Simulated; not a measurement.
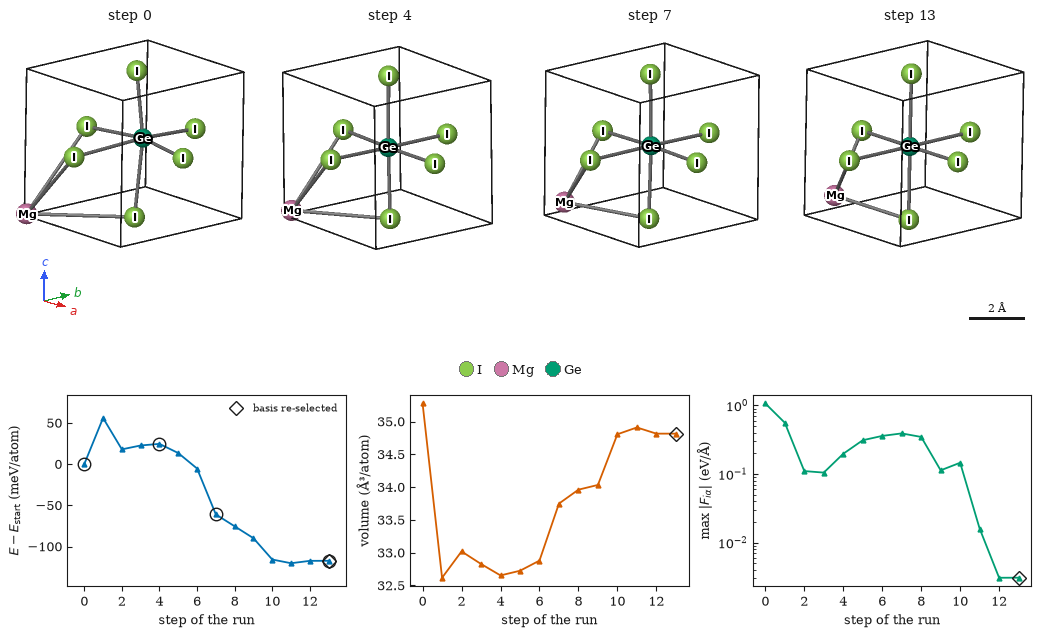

Frames of a relaxation of solid MgGeI$_{3}$ (a generated structure, set up in R3m), marked on the history of the run. The picture is a ball-and-stick view of the cell of the calculation, seen from a free direction.

The start is a swapped structure.

Level of theory: DFT, PAW plane waves, r2SCAN. Settings: plane-wave cutoff 500 eV; k-point mesh 6 × 6 × 6; occupations fermi dirac; smearing width 0.0513 eV; no spin polarisation; cell and atoms relaxed; at most 80 steps.

Question: What happens along the run?

Answer: The energy falls by 117 meV per atom in 12 accepted moves (13 points after the start). With the target pressure of 5 GPa, the enthalpy E + pV changes by −132 meV per atom. The largest force component goes from 1.1 to 0.0031 eV/Å. The pressure goes from 3.81 to 4.99 GPa. At 1 point the geometry stayed and the basis and grid were re-selected for the new cell (energy shift of 0.1 meV per atom at most each time). The Mg atom moves most relative to the cell: 1.27 Å along [1 1 1]. Largest moves by element: Mg 1.27 Å, Ge 0.58 Å, I 0.23 Å. The volume changes by −1.3 %, with a = b = c 5.610 → 5.586 Å (−0.4 %), α 88.6° → 88.4°, β 88.6° → 88.4°, γ 88.6° → 88.4°. Among the contacts that change: I–Mg 3.988 → 2.860 Å, I–Mg 3.919 → 4.195 Å, Ge–I 3.053 → 2.800 Å, Ge–I 2.581 → 2.786 Å. Bond angles that change, for instance: Ge–I–Ge 169.3° → 179.6°, I–Ge–I 169.3° → 179.6°, I–Ge–I 96.6° → 88.2°. The space group stays R3m (No. 160). Energy changes below include the shifts from bases selected anew. From step 0 to 4: the Ge atom moves most (0.33 Å), volume −7.4 %, energy +24.6 meV per atom. From step 4 to 7: the Mg atom moves most (0.56 Å), volume +3.4 %, energy −85.6 meV per atom. From step 7 to 13: the Mg atom moves most (0.45 Å), volume +3.2 %, energy −56.3 meV per atom.

```tsv
step	E − E(0), meV/atom	largest force component, eV/Å	pressure, GPa	volume, Å³/atom	note
0	0.00	1.0698	3.81	35.276	
1	56.00	0.5594	5.52	32.618	
2	17.93	0.1104	4.83	33.020	
3	22.64	0.1049	5.05	32.828	
4	24.59	0.1974	5.29	32.653	
5	13.44	0.3111	5.34	32.725	
6	-5.33	0.3597	5.39	32.879	
7	-61.06	0.3914	4.67	33.749	
8	-75.45	0.3476	4.66	33.961	
9	-89.91	0.1132	5.32	34.033	
10	-115.77	0.1461	5.04	34.806	
11	-120.27	0.0160	4.97	34.910	
12	-117.39	0.0031	4.99	34.816	
13	-117.32	0.0031	4.99	34.816	same geometry, new basis
```

Limits of the set-up: an odd number of electrons was run without spin polarisation, which fails if the electron would localise.

Cost: the run behind this (5 atoms in its input) took 7.5 min on 2 threads of Intel Xeon Platinum 8259CL (Skylake/Cascade Lake). Command: `dft run input.yaml --threads 2 --pin off --max-ram 3584MiB --backend cpu --events-out ev --progress --plain --runs-dir out`. The host was shared, so the time is rough. The program was a development build.
